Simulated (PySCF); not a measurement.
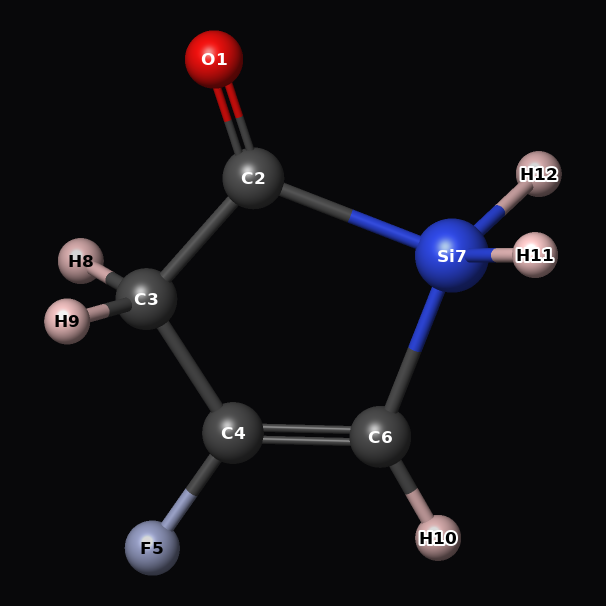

The geometry was computed by an optimisation with PBE0-D3(BJ)/def2-SVP. No frequency run is at hand to confirm it as a minimum. Level of theory: delta-SCF UKS SCAN, pcX-2 on the ionised atom, pcseg-1 elsewhere, spin-free X2C (PySCF 2.14.0).

Give the core-electron binding energies (to vacuum; p and d levels without spin–orbit splitting) of O1 1s, C2 1s, C3 1s, C4 1s, F5 1s, C6 1s, Si7 1s, Si7 2p.

```csv
atom,level,binding energy (eV)
O1,1s,538.2
C2,1s,293.3
C3,1s,291.5
C4,1s,293.4
F5,1s,693.3
C6,1s,290.3
Si7,1s,1846.7
Si7,2p,107.2
```

Time and hardware: the PySCF run behind this (12 atoms in its input) needed 71 s on one thread of Arm Neoverse V1, with a peak memory of 0.6 GiB. The host was shared with other jobs.
